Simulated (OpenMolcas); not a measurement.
# SiNH3 (SMILES [N][SiH3]): levels of theory compared

Aim: a comparison of 3 runs (UHF/STO-3G, UPBE0/STO-3G, ROMP2/STO-3G) of SiNH3. 

The results are computed with OpenMolcas 26.06.

## Step 1: The molecule

SiNH3 has 5 atoms, charge 0, and is taken as a triplet. As SMILES, `[N][SiH3]`. The shape is that of a GFN2-xTB optimisation.

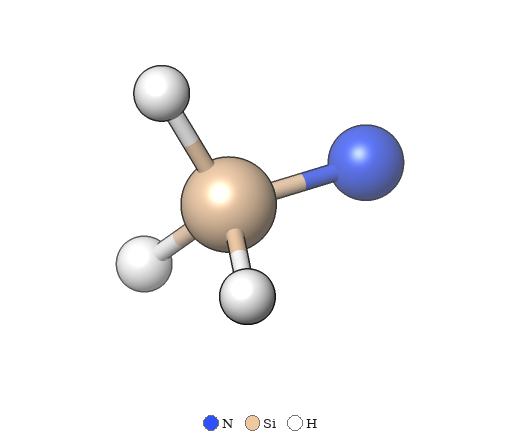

Viewed from a chosen angle; nitrogen blue, silicon light orange, hydrogen white.

## Step 2: The energy at UHF/STO-3G (run 1)

test.inp reads:

```
* H3NSi Hartree-Fock

&gateway
  baslib
  $CurrDir
  coord
  5
  bohr
  N     -2.90380985     0.63179214     0.90614257
  Si     0.01935080    -0.00442196    -0.00721875
  H      0.12273771    -0.59186222    -2.73139124
  H      1.04898697    -2.19771369     1.37422774
  H      1.71273438     2.16220573     0.45823969
  basis
  STO-3G
  group
  NoSym

&seward

&scf
  uhf
  spin
  3
  thresholds
  1e-10 1e-07 1e-07 1e-05
  prorbitals
  1 1
```

The basis set STO-3G is read from a file made from the Basis Set Exchange's data (not shown).

Launch:

```
$ export MOLCAS_MEM=1860
$ pymolcas test.inp > test.log
```

What it wrote:

```text
--- Start Module: gateway ---
[...]
--- Stop Module: gateway /rc=_RC_ALL_IS_WELL_ ---
--- Start Module: seward ---
[...]
      Basis functions           17
--- Stop Module: seward /rc=_RC_ALL_IS_WELL_ ---
--- Start Module: scf ---
[...]
       Convergence after  15 Iterations
[...]
::    Total SCF energy                               -341.0335272856
[...]
      Total spin, S                                     1.0046568620
[...]
      Total electronic charge=   24.000000
      Total            charge=   -0.000000
[...]
      Dipole Moment (debye):
      Origin of the operator (angstrom)=   -0.4376    0.0951    0.1362
                   X=  1.1890E+00               Y= -2.5953E-01               Z= -3.7588E-01           Total=  1.2737E+00
      Quadrupole Moment (debye*angstrom):
[...]
--- Stop Module: scf /rc=_RC_ALL_IS_WELL_ ---
[...]
```

Wall time 1.9 s (1 thread of Arm Neoverse V1, shared host); peak memory 0.37 GiB.

## Step 3: A single-point energy at UPBE0/STO-3G (run 2)

test.input reads:

```
* H3NSi Kohn-Sham DFT
>>> EXPORT MOLCAS_PRINT=2
&gateway
baslib = $CurrDir
coord
5
bohr
N     -2.90380985     0.63179214     0.90614257
Si     0.01935080    -0.00442196    -0.00721875
H      0.12273771    -0.59186222    -2.73139124
H      1.04898697    -2.19771369     1.37422774
H      1.71273438     2.16220573     0.45823969
basis = STO-3G
group = NoSym
&seward
gridinput
Grid=UltraFine
End of Grid
&scf
uhf
spin = 3
ksdft = PBE0
thresholds = 1e-10 1e-07 1e-07 1e-05
prorbitals = 1 1
```

The basis set STO-3G is read from a file made from the Basis Set Exchange's data (not shown).

Launch:

```
$ export MOLCAS_MEM=1860
$ pymolcas test.input > test.log
```

What it wrote:

```text
--- Start Module: gateway ---
[...]
--- Stop Module: gateway /rc=_RC_ALL_IS_WELL_ ---
--- Start Module: seward ---
[...]
      Basis functions           17
--- Stop Module: seward /rc=_RC_ALL_IS_WELL_ ---
--- Start Module: scf ---
[...]
       Convergence after  14 Iterations
[...]
::    Total KS-DFT energy                            -341.6644460228
[...]
      Total spin, S                                     1.0018055172
[...]
      Total electronic charge=   24.000000
      Total            charge=   -0.000000
[...]
      Dipole Moment (debye):
      Origin of the operator (angstrom)=   -0.4376    0.0951    0.1362
                   X=  1.2283E+00               Y= -2.6790E-01               Z= -3.8707E-01           Total=  1.3154E+00
      Quadrupole Moment (debye*angstrom):
[...]
--- Stop Module: scf /rc=_RC_ALL_IS_WELL_ ---
[...]
```

Wall time 6.6 s (1 thread of Arm Neoverse V1, shared host); peak memory 0.37 GiB.

## Step 4: The energy at ROMP2/STO-3G (run 3)

test.inp reads:

```
* H3NSi ROMP2

&GATEWAY
  BasLib = $CurrDir
  Coord
  5
  bohr
  N     -2.90380985     0.63179214     0.90614257
  Si     0.01935080    -0.00442196    -0.00721875
  H      0.12273771    -0.59186222    -2.73139124
  H      1.04898697    -2.19771369     1.37422774
  H      1.71273438     2.16220573     0.45823969
  Basis = STO-3G
  Group = NoSym

&SEWARD

&SCF
  UHF
  Spin = 3
  Thresholds = 1e-10 1e-07 1e-07 1e-05
  PrOrbitals = 1 1

&RASSCF
  FileOrb = $Project.UnaOrb
  Spin = 3
  Nactel = 2 0 0
  Inactive = 11
  Ras2 = 2
  OutOrbitals = Canonical
  OrbListing = Nothing

&CASPT2
  IPEA = 0.0
  Frozen = 6
```

The basis set STO-3G is read from a file made from the Basis Set Exchange's data (not shown).

Launch:

```
$ export MOLCAS_MEM=1860
$ pymolcas test.inp > test.log
```

What it wrote:

```text
--- Start Module: gateway ---
[...]
--- Stop Module: gateway /rc=_RC_ALL_IS_WELL_ ---
[...]
      Basis functions           17
[...]
       Convergence after  15 Iterations
[...]
::    Total SCF energy                               -341.0335272856
[...]
      Total spin, S                                     1.0046568620
[...]
--- Start Module: rasscf ---
[...]
      Number of active orbitals                  2
[...]
      Spin quantum number                      1.0
[...]
      Active orbitals                            2
[...]
      Number of CSFs                             1
[...]
      Number of root(s) required                 1
[...]
      Convergence after  6 iterations
[...]
      printout of CI-coefficients larger than  0.05 for root  1
      energy=    -341.029556
      conf/sym  11     Coeff  Weight
             1  uu   1.00000 1.00000
      Natural orbitals and occupation numbers for root  1
      sym 1:   1.000000   1.000000
      ************************************************************************************************************************
      *                                                    Final results                                                     *
[...]
::    RASSCF root number  1 Total energy:   -341.02955566
[...]
      Total electronic charge=   24.000000
      Total            charge=   -0.000000
[...]
      Dipole Moment (debye):
      Origin of the operator (angstrom)=   -0.4376    0.0951    0.1362
                   X=  1.1676E+00               Y= -2.5488E-01               Z= -3.6925E-01           Total=  1.2508E+00
      Quadrupole Moment (debye*angstrom):
[...]
--- Stop Module: rasscf /rc=_RC_ALL_IS_WELL_ ---
--- Start Module: caspt2 ---
[...]
 ###    WARNING: User changed nr of frozen orbitals.                         ###
 ###############################################################################
[...]
      E2 (Variational):          -0.0539507090
      Total energy:            -341.0835063706
[...]
      Reference weight:           0.97248
[...]
::    CASPT2 Root  1     Total energy:   -341.08350637
[...]
--- Stop Module: caspt2 /rc=_RC_ALL_IS_WELL_ ---
[...]
```

Wall time 2.7 s (1 thread of Arm Neoverse V1, shared host); peak memory 0.37 GiB.

## Step 5: The series

| run | level | integration grid | frozen core orbitals | energy (Eh) | dipole moment (D) | HOMO energy (eV) | LUMO energy (eV) | wall time |
| --- | --- | --- | --- | --- | --- | --- | --- | --- |
| 1 | UHF/STO-3G | – | – | -341.033527 | 1.27 | -8.86 | 8.25 | 1.9 s |
| 2 | UPBE0/STO-3G | UltraFine | – | -341.664446 | 1.32 | -5.29 | 1.28 | 6.6 s |
| 3 | ROMP2/STO-3G | – | 6 | -341.083506 | – | – | – | 2.7 s |

## Step 6: Results

| quantity | value |
| --- | --- |
| run 3: total energy | -341.08351 Eh |

In words: In runs 1, 2, 3 the basis is minimal, so the values are rough. All runs together took 11 s, the longest 6.6 s.
